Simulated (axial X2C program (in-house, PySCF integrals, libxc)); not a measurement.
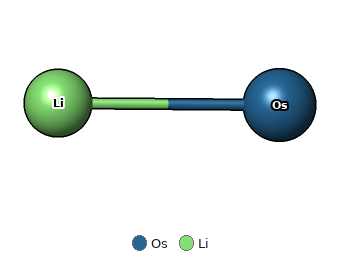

**Figure 1.** The molecule at the reference distance of 2.348 Å.

## OsLi: relativistic diatomic calculation

System: OsLi, single determinant with M_S = 3/2 and |Λ| = 0.
Method: PBE0, spin-free X2C-1e, Os dyall-cv3z, Li dyall-cv3z (cores contracted) (axial X2C program (in-house, PySCF integrals, libxc)).

Input:
```
{"zs": [76, 3], "q": 0, "bas": ["dyall-cv3z", "dyall-cv3z"], "levels": ["PBE0", "HF", "PW91"], "cc": true, "r0": 2.62, "thr": -2.0, "nmax": 90, "npts": 10, "nst": 2, "ntry": 6}
```

The line is the task of a batch: nuclear charges, charge, bases, the levels to run, a first guess of the distance and further settings. This report covers PBE0 without spin-orbit coupling. The log is that of the reference distance 2.348 Å, started from orbitals converged before.

The run was one of a batch that the task file lists, launched with:
```bash
python <driver script> task.json out
```

The program's output:
```
spin-free X2C-1e  PBE0
basis functions 219  fitting functions 1067  grid points 5088
iter        total energy     max residual
   1     -17262.972312637     2.88e-05
   2     -17262.972312641     2.76e-05
   3     -17262.972312652     1.85e-05
   4     -17262.972312653     1.37e-05
converged
one-electron -23784.96930030  Coulomb 6817.14988565  exact exchange -85.29584069  xc functional -261.24223793  nuclear repulsion 51.38518062
```

The points of the curve:

| R (Å) | E (hartree) | dipole (D; origin at the first atom, positive when the second is positive) | highest filled (eV) | lowest empty (eV) |
| --- | --- | --- | --- | --- |
| 2.207 | −17262.970628 | 4.02 | −4.59 | −1.25 |
| 2.278 | −17262.972031 | 4.21 | −4.48 | −1.29 |
| 2.348 | −17262.972313 | 4.40 | −4.38 | −1.33 |
| 2.430 | −17262.971574 | 4.63 | −4.28 | −1.39 |
| 2.512 | −17262.969913 | 4.86 | −4.19 | −1.45 |

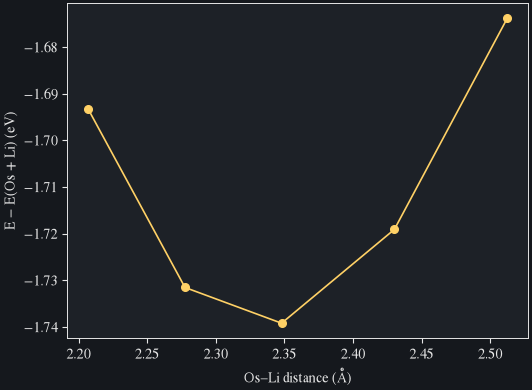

**Figure 2.** Energy at 5 bond lengths, for one set of occupations held fixed; the line joins the points. A polynomial of degree 3 through 5 points gives rₑ = 2.334 Å, ωₑ = 448.2 cm⁻¹ and Bₑ = 0.4572 cm⁻¹. The minimum lies 1.74 eV below Os + Li, each computed as one determinant at the same level.

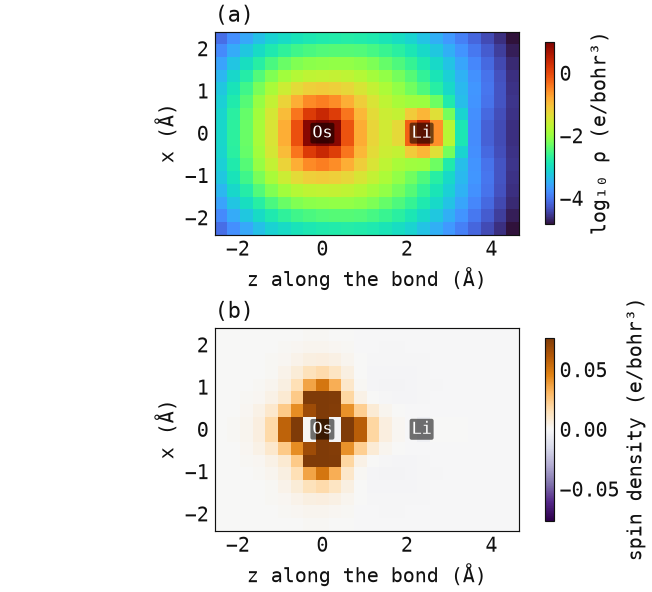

**Figure 3.** (a) electron density on a logarithmic scale; (b) spin density, in a plane that holds the axis, at 2.35 Å, on points 0.3 Å apart (one half computed, the other mirrored); the structure near the nuclei is finer than these points.

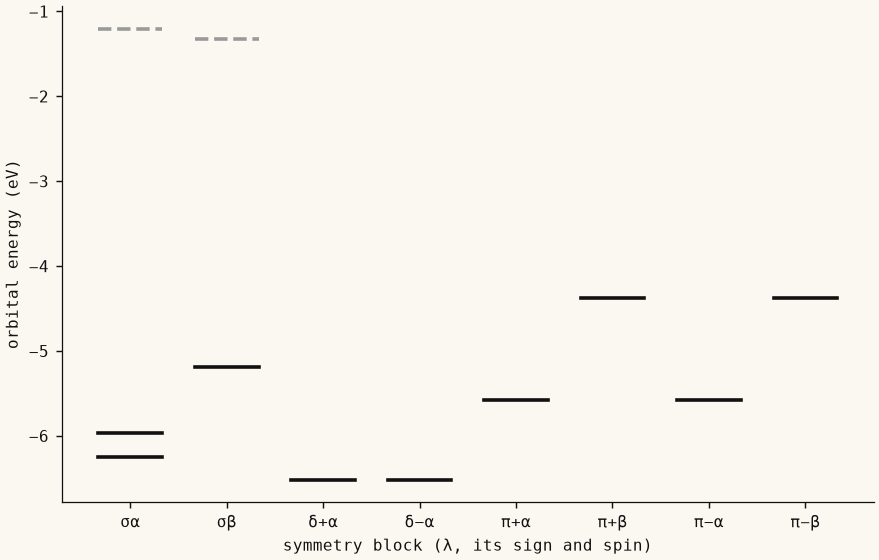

**Figure 4.** Orbital energies near the frontier at 2.35 Å, filled (solid) and empty (dashed); a label such as π−α means λ = −1 and α spin. The highest filled orbital (π−β; 90 % Os d, 8 % Li p) lies at −4.38 eV, the lowest empty one (σβ; 38 % Li p, 34 % Li s) at −1.33 eV.

Summary:

- outcome: converged
- bond length rₑ: 2.334 Å
- ωₑ: 448.2 cm⁻¹
- energy at the minimum: −17262.97234 hartree
- depth below the fragments: 1.74 eV
- largest ⟨S²⟩ along the curve: 3.83
- hardware: 1 thread of INTEL XEON PLATINUM @ 2.30GHz (Emerald Rapids), 24 GiB of memory available, shared host
- wall time: 8.7 s
- peak memory: 0.63 GiB

Notes:

To bear in mind: 5 of the 10 points asked for were kept.
